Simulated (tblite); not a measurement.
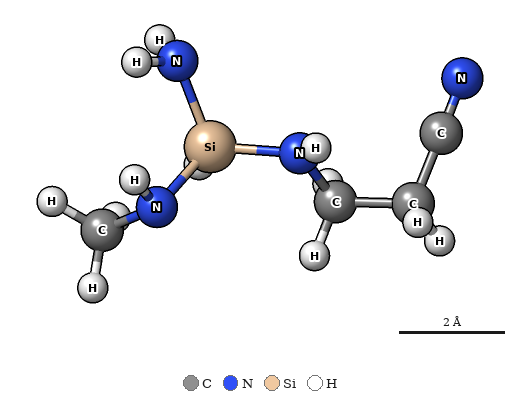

**Figure 1.** The input geometry (ball-and-stick view, seen on its broad side).

## Run report: C4H12N4Si, geometry relaxation (part 1 of 3)

- system: C4H12N4Si
- method: GFN2-xTB geometry optimisation, gas phase (tblite 0.8.0)

It belongs to a series of runs on one base structure; here: H on C replaced by CH2CN.

## The program's output
```
step      E/eV     max force
  0    -763.83325    1.893
  1    -764.02842    2.738
  2    -763.98815    5.892
  3    -764.17202    0.570
  4    -764.20468    0.457
  5    -764.26737    0.733
  6    -764.30193    0.744
  7    -764.39356    0.806
  8    -764.44571    0.553
  9    -764.47216    0.313
 10    -764.49316    0.300
 11    -764.51537    0.314
 12    -764.53441    0.308
 13    -764.55211    0.242
 14    -764.56682    0.578
 15    -764.58366    0.316
 16    -764.60437    0.347
 17    -764.63283    0.315
 18    -764.64939    0.294
 19    -764.66627    0.258
 20    -764.67926    0.277
 21    -764.68948    0.279
 22    -764.69727    0.226
 23    -764.70386    0.182
 24    -764.71237    0.169
 25    -764.71782    0.175
 26    -764.72593    0.184
 27    -764.73288    0.224
 28    -764.73981    0.223
 29    -764.74589    0.184
 30    -764.75210    0.167
 31    -764.75788    0.219
 32    -764.76513    0.224
 33    -764.77298    0.250
 34    -764.78245    0.309
 35    -764.79083    0.285
 36    -764.80316    0.284
 37    -764.81068    0.386
 38    -764.81786    0.177
 39    -764.82223    0.171
 40    -764.83159    0.215
 41    -764.83808    0.196
 42    -764.84450    0.193
 43    -764.84800    0.147
 44    -764.85062    0.149
 45    -764.85415    0.116
 46    -764.85838    0.091
 47    -764.85953    0.075
 48    -764.86073    0.098
 49    -764.86199    0.112
 50    -764.86368    0.107
 51    -764.86491    0.096
 52    -764.86593    0.075
 53    -764.86680    0.083
 54    -764.86773    0.068
 55    -764.86844    0.051
 56    -764.86885    0.046
 57    -764.86921    0.051
 58    -764.86967    0.062
 59    -764.87024    0.053
 60    -764.87083    0.060
 61    -764.87136    0.064
 62    -764.87195    0.082
 63    -764.87273    0.098
 64    -764.87390    0.079
 65    -764.87503    0.088
 66    -764.87599    0.084
 67    -764.87682    0.069
 68    -764.87766    0.114
 69    -764.87848    0.067
 70    -764.87933    0.087
 71    -764.88020    0.085
 72    -764.88127    0.109
 73    -764.88233    0.070
 74    -764.88338    0.074
 75    -764.88432    0.061
 76    -764.88524    0.069
 77    -764.88640    0.090
 78    -764.88805    0.104
 79    -764.88976    0.085
 80    -764.89150    0.079
 81    -764.89320    0.107
 82    -764.89451    0.161
 83    -764.89642    0.132
 84    -764.89813    0.122
 85    -764.90068    0.086
 86    -764.90226    0.135
 87    -764.90426    0.089
 88    -764.90563    0.081
 89    -764.90651    0.113
 90    -764.90764    0.127
 91    -764.90878    0.064
 92    -764.91021    0.101
 93    -764.91080    0.061
 94    -764.91157    0.061
 95    -764.91267    0.059
 96    -764.91431    0.072
 97    -764.91640    0.088
 98    -764.91860    0.090
 99    -764.91936    0.267
100    -764.92077    0.381
101    -764.92287    0.124
102    -764.92373    0.082
103    -764.92484    0.091
104    -764.92566    0.091
105    -764.92650    0.122
106    -764.92741    0.084
107    -764.92805    0.058
108    -764.92856    0.047
109    -764.92905    0.046
110    -764.92948    0.043
111    -764.92985    0.060
112    -764.93016    0.032
113    -764.93043    0.042
114    -764.93073    0.036
115    -764.93109    0.042
116    -764.93154    0.048
117    -764.93195    0.044
118    -764.93231    0.095
119    -764.93259    0.040
120    -764.93295    0.060
121    -764.93330    0.032
122    -764.93346    0.031
123    -764.93363    0.042
124    -764.93386    0.053
125    -764.93415    0.072
126    -764.93446    0.064
127    -764.93472    0.035
128    -764.93490    0.035
129    -764.93508    0.050
130    -764.93526    0.032
131    -764.93547    0.023
132    -764.93565    0.042
133    -764.93588    0.049
134    -764.93613    0.058
135    -764.93636    0.030
136    -764.93652    0.052
137    -764.93668    0.084
138    -764.93691    0.085
139    -764.93727    0.037
140    -764.93774    0.043
141    -764.93801    0.058
142    -764.93847    0.039
143    -764.93878    0.051
144    -764.93906    0.083
145    -764.93931    0.071
146    -764.93976    0.078
147    -764.94050    0.122
148    -764.94146    0.081
149    -764.94298    0.109
150    -764.94341    0.307
151    -764.94668    0.105
152    -764.94842    0.104
153    -764.94985    0.260
154    -764.95169    0.151
155    -764.95333    0.159
156    -764.95595    0.208
157    -764.95876    0.198
158    -764.96139    0.127
159    -764.96247    0.209
160    -764.96431    0.321
161    -764.96648    0.131
162    -764.96864    0.181
163    -764.97063    0.275
164    -764.97253    0.108
165    -764.97378    0.219
166    -764.97464    0.121
167    -764.97549    0.062
168    -764.97633    0.055
169    -764.97684    0.065
170    -764.97773    0.064
171    -764.97853    0.070
172    -764.97925    0.081
173    -764.97984    0.077
174    -764.98024    0.104
175    -764.98067    0.086
176    -764.98108    0.079
177    -764.98141    0.051
178    -764.98167    0.036
179    -764.98193    0.035
180    -764.98216    0.031
181    -764.98237    0.026
182    -764.98253    0.030
183    -764.98268    0.029
184    -764.98281    0.025
185    -764.98293    0.024
186    -764.98304    0.025
187    -764.98315    0.028
188    -764.98329    0.041
189    -764.98343    0.030
190    -764.98358    0.032
191    -764.98369    0.023
192    -764.98376    0.020
193    -764.98381    0.017
194    -764.98387    0.013
195    -764.98392    0.012
196    -764.98397    0.015
197    -764.98400    0.011
198    -764.98402    0.012
199    -764.98404    0.011
200    -764.98406    0.010
```

## Trajectory as extended XYZ (Å, eV, eV/Å), 23 of the 201 frames kept, from step=0 to step=200
```
21
Properties=species:S:1:pos:R:3:forces:R:3 step=0 energy=-763.83325
C    -2.9618   -0.8073   -0.1219   -1.8900  -0.0890  -0.0410
N    -2.0205   -0.2245    0.7957    0.5910   1.6380   0.0580
Si   -0.7295    0.5385   -0.1765    0.1470   0.9560   0.7320
N    -1.1869    2.2580   -0.3764   -0.6060  -0.8910  -0.4360
N     0.8722    0.3726    0.5002   -1.5570   0.8800  -0.2580
C     1.5523   -0.8020    0.0701    0.1990  -0.5000  -0.1000
C     2.9408   -0.8621    0.6961    0.3370  -0.1520  -0.3130
C     3.6715    0.3246    0.2669   -0.4350  -1.1090   0.6040
N     4.2306    1.2456   -0.0970    0.3310   0.5250  -0.1970
H    -3.2940   -1.8204    0.2110    0.1700   0.6900  -0.1190
H    -3.8649   -0.1312   -0.1981    0.5830  -0.9040  -0.1510
H    -2.5165   -0.8810   -1.1149   -0.5310  -0.3740   0.1270
H    -2.4973    0.5350    1.3489    0.6680  -1.3590  -0.4160
H    -0.7557   -0.1712   -1.4818    0.3690   0.3050   0.3220
H    -2.0592    2.4953    0.1470    1.0610  -0.1470  -0.8880
H    -1.3229    2.4199   -1.3934    0.0110   0.2890   1.2260
H     1.0342    0.7120    1.4481    0.0710  -0.4380  -0.5100
H     1.6196   -0.7552   -1.0371    0.0550  -0.0880   0.5090
H     1.0121   -1.7319    0.3377    0.0980   0.1060  -0.0670
H     3.4488   -1.7762    0.3243   -0.0080   0.4880   0.2920
H     2.8182   -0.9217    1.7918    0.3370   0.1740  -0.3750
21
Properties=species:S:1:pos:R:3:forces:R:3 step=9 energy=-764.47216
C    -3.0990   -0.8257   -0.1355    0.0960  -0.0510   0.1920
N    -2.0500   -0.1749    0.6392    0.0430  -0.0020  -0.3040
Si   -0.7493    0.6213   -0.1964   -0.0360   0.0200  -0.2620
N    -1.1762    2.2873   -0.4322    0.0340  -0.0010   0.1240
N     0.8279    0.3810    0.4559   -0.0760  -0.0040   0.0980
C     1.5446   -0.8192    0.0809    0.0380   0.0820   0.0820
C     2.9509   -0.8581    0.6926    0.1130   0.0700   0.0050
C     3.7001    0.2995    0.2837   -0.1000   0.0700  -0.0770
N     4.2650    1.2318   -0.0544    0.1680   0.1280  -0.0310
H    -3.3365   -1.7697    0.3585   -0.2310  -0.0460  -0.0530
H    -4.0126   -0.2266   -0.2405    0.1290  -0.0130   0.1160
H    -2.7351   -1.0452   -1.1425   -0.0050   0.0360   0.2540
H    -2.4049    0.2664    1.4786   -0.0100  -0.2070  -0.1160
H    -0.5872   -0.0803   -1.4601   -0.1540  -0.0290  -0.2710
H    -1.9934    2.5650    0.0877   -0.0020   0.1490  -0.0280
H    -1.2554    2.6434   -1.3711    0.1980  -0.0160   0.1020
H     1.0415    0.6576    1.3980   -0.0560   0.1300   0.1160
H     1.6336   -0.8003   -1.0092    0.0050  -0.1240   0.0250
H     0.9984   -1.7307    0.3669    0.0930  -0.0130   0.0320
H     3.4937   -1.7425    0.3542   -0.0530  -0.1180  -0.0270
H     2.9351   -0.8630    1.7863   -0.1940  -0.0590   0.0230
21
Properties=species:S:1:pos:R:3:forces:R:3 step=18 energy=-764.64939
C    -3.1888   -0.8893   -0.1170    0.1410   0.0890   0.1370
N    -2.0554   -0.2270    0.4937    0.1670  -0.1580  -0.1830
Si   -0.7827    0.6245   -0.3181   -0.0790   0.0440  -0.1210
N    -1.1073    2.3306   -0.4031   -0.0040  -0.0790   0.0260
N     0.7525    0.3583    0.4353    0.0030   0.0550  -0.0730
C     1.5355   -0.8103    0.1165   -0.0310   0.0320  -0.0080
C     2.9541   -0.7985    0.6945    0.0620  -0.0390   0.1150
C     3.7414    0.3319    0.2897   -0.1670   0.2000  -0.1140
N     4.3459    1.2432   -0.0415    0.0880   0.0080   0.0050
H    -3.4695   -1.7631    0.4777    0.0390  -0.0410  -0.0530
H    -4.0725   -0.2370   -0.1716    0.1080  -0.0380  -0.1830
H    -2.8913   -1.2208   -1.1139   -0.2010   0.1330   0.1330
H    -2.2136   -0.0343    1.4668   -0.0290   0.0510   0.1370
H    -0.6298    0.0166   -1.6439   -0.1080   0.0410   0.0340
H    -1.9359    2.6914    0.0416   -0.0030  -0.1190   0.0510
H    -0.9883    2.8158   -1.2773    0.1950  -0.0830   0.0630
H     0.9301    0.7147    1.3611   -0.0360  -0.0130  -0.0220
H     1.6141   -0.8642   -0.9702   -0.1170  -0.0480  -0.0920
H     1.0676   -1.7423    0.4737   -0.0890   0.0270  -0.0290
H     3.4698   -1.6999    0.3650    0.0810  -0.1490  -0.0690
H     2.9149   -0.8232    1.7815   -0.0190   0.0860   0.2470
21
Properties=species:S:1:pos:R:3:forces:R:3 step=27 energy=-764.73288
C    -3.1851   -0.9102   -0.0939    0.0350   0.0780  -0.0270
N    -1.9766   -0.3519    0.4726    0.0010   0.0480  -0.1020
Si   -0.8003    0.5901   -0.3862    0.0010  -0.0350  -0.0570
N    -1.0629    2.2985   -0.3508    0.0090  -0.0040  -0.0120
N     0.7490    0.3875    0.3611   -0.0690  -0.0320  -0.0550
C     1.5102   -0.8109    0.1220   -0.0580   0.0220  -0.0460
C     2.9261   -0.7559    0.7077    0.0260  -0.0620   0.0390
C     3.6987    0.3772    0.2787    0.0640   0.0870  -0.0860
N     4.3686    1.2452   -0.0443   -0.0670   0.0410  -0.0190
H    -3.5080   -1.7640    0.5065   -0.0150   0.0090  -0.0630
H    -4.0122   -0.1937   -0.1550   -0.0240   0.0670   0.1050
H    -2.9815   -1.2424   -1.1093    0.0750  -0.0630   0.0310
H    -2.1096   -0.1178    1.4465    0.0130  -0.0230  -0.0210
H    -0.7614    0.0541   -1.7585    0.0360   0.0070   0.2210
H    -1.9213    2.6748    0.0116   -0.0640  -0.0280  -0.0790
H    -0.7395    2.8466   -1.1319    0.0000  -0.0080   0.1570
H     0.8411    0.7309    1.3077    0.0390  -0.0430  -0.0950
H     1.5687   -0.9291   -0.9618    0.0470  -0.0160  -0.0590
H     1.0193   -1.7166    0.5158    0.0080   0.0360   0.0800
H     3.4706   -1.6505    0.4037    0.0540  -0.1460  -0.0500
H     2.8973   -0.7450    1.7982   -0.1100   0.0640   0.1380
21
Properties=species:S:1:pos:R:3:forces:R:3 step=36 energy=-764.80316
C    -3.1848   -0.8855   -0.0915   -0.0150   0.0230  -0.0540
N    -1.9425   -0.3897    0.4477    0.0880   0.0300  -0.0090
Si   -0.7995    0.5877   -0.4090    0.1160  -0.1760  -0.1900
N    -1.0784    2.2896   -0.2537   -0.0120  -0.2370   0.0400
N     0.7890    0.3928    0.2532   -0.1560   0.0570   0.0440
C     1.5210   -0.8379    0.0923   -0.2000   0.1020  -0.0070
C     2.9166   -0.7474    0.7163   -0.0750  -0.0190   0.0070
C     3.6633    0.3844    0.2448    0.1100   0.1880  -0.1020
N     4.2702    1.2931   -0.0918   -0.0300  -0.0600  -0.0350
H    -3.5356   -1.7365    0.4915   -0.0240  -0.0260   0.0840
H    -3.9720   -0.1272   -0.1144   -0.1200   0.0730   0.0450
H    -3.0228   -1.2232   -1.1093    0.0780   0.0060  -0.1290
H    -2.0313   -0.2077    1.4355    0.0110   0.0140   0.0760
H    -0.7692   -0.0061   -1.7598   -0.0240   0.1510   0.1420
H    -2.0261    2.6131   -0.1466    0.0380   0.0230  -0.1280
H    -0.5501    2.9037   -0.8509   -0.0460   0.0360   0.0860
H     0.8665    0.7296    1.2024    0.0920   0.1010  -0.0120
H     1.5963   -1.0421   -0.9777   -0.0030   0.0050  -0.0060
H     0.9935   -1.6775    0.5665    0.0350  -0.1580  -0.0350
H     3.4699   -1.6600    0.4984    0.1110  -0.0860   0.0150
H     2.8171   -0.6362    1.7965    0.0240  -0.0470   0.1700
21
Properties=species:S:1:pos:R:3:forces:R:3 step=45 energy=-764.85415
C    -3.1866   -0.8563   -0.0944   -0.0270  -0.0310   0.0280
N    -1.9217   -0.4236    0.4407    0.0330   0.0040   0.1110
Si   -0.7951    0.5478   -0.4314    0.0640   0.0180  -0.0350
N    -1.1162    2.2296   -0.1911    0.0950   0.0310  -0.0450
N     0.7880    0.3738    0.2235   -0.0290   0.0000  -0.0270
C     1.5184   -0.8595    0.0970   -0.0620   0.0190   0.0020
C     2.9050   -0.7346    0.7405   -0.0390  -0.0320  -0.0020
C     3.6254    0.3977    0.2173    0.0270  -0.0040   0.0140
N     4.1969    1.3062   -0.1759   -0.0060  -0.0370  -0.0230
H    -3.5553   -1.7062    0.4788   -0.0480  -0.0990  -0.0150
H    -3.9567   -0.0774   -0.0790   -0.0230   0.0690  -0.0070
H    -3.0280   -1.1629   -1.1253   -0.0730  -0.0150  -0.0180
H    -1.9738   -0.2508    1.4369   -0.0440  -0.0440  -0.0970
H    -0.7909    0.0006   -1.7951    0.0210   0.0720   0.0800
H    -2.0589    2.5449   -0.3433   -0.0330   0.0430  -0.0420
H    -0.4637    2.9033   -0.5638   -0.0670  -0.0780   0.0400
H     0.9385    0.8198    1.1155    0.0320  -0.0050  -0.0070
H     1.6004   -1.0828   -0.9710    0.0770   0.0300   0.0280
H     0.9990   -1.7123    0.5648    0.0000   0.0280   0.0400
H     3.4834   -1.6462    0.5768    0.0550  -0.0020  -0.0460
H     2.7830   -0.5942    1.8191    0.0460   0.0320   0.0220
21
Properties=species:S:1:pos:R:3:forces:R:3 step=55 energy=-764.86844
C    -3.2152   -0.8627   -0.0961   -0.0150  -0.0060   0.0040
N    -1.9261   -0.4661    0.4186    0.0070   0.0140   0.0270
Si   -0.8023    0.5429   -0.4214    0.0080   0.0270  -0.0080
N    -1.1313    2.2251   -0.1801   -0.0040   0.0050   0.0050
N     0.7863    0.3772    0.2225    0.0080   0.0080   0.0210
C     1.5230   -0.8545    0.1165    0.0060  -0.0030   0.0030
C     2.9125   -0.7268    0.7549    0.0100   0.0030  -0.0040
C     3.6281    0.3976    0.2077    0.0120  -0.0180   0.0030
N     4.1973    1.2909   -0.2212    0.0090   0.0080  -0.0100
H    -3.5943   -1.7146    0.4697   -0.0090  -0.0370   0.0140
H    -3.9618   -0.0617   -0.0491   -0.0200   0.0340  -0.0030
H    -3.1031   -1.1638   -1.1348    0.0180   0.0360  -0.0310
H    -1.9710   -0.3153    1.4175   -0.0070  -0.0380  -0.0100
H    -0.7814    0.0516   -1.7988    0.0090  -0.0350  -0.0260
H    -2.0462    2.5622   -0.4339    0.0380  -0.0110   0.0020
H    -0.4322    2.8861   -0.4804   -0.0280  -0.0230   0.0070
H     0.9690    0.8568    1.0909   -0.0180  -0.0060  -0.0180
H     1.6308   -1.0914   -0.9460   -0.0410   0.0220  -0.0060
H     1.0004   -1.7000    0.5912    0.0050   0.0030   0.0260
H     3.4956   -1.6347    0.5776   -0.0030  -0.0010   0.0040
H     2.8128   -0.5817    1.8353    0.0160   0.0190  -0.0020
```

Cost: the GFN2-xTB geometry optimisation behind this (21 atoms in its input) took 3.1 s of wall time on one thread of Arm Neoverse N1, with a peak memory of 0.18 GiB. The host was shared with other jobs.
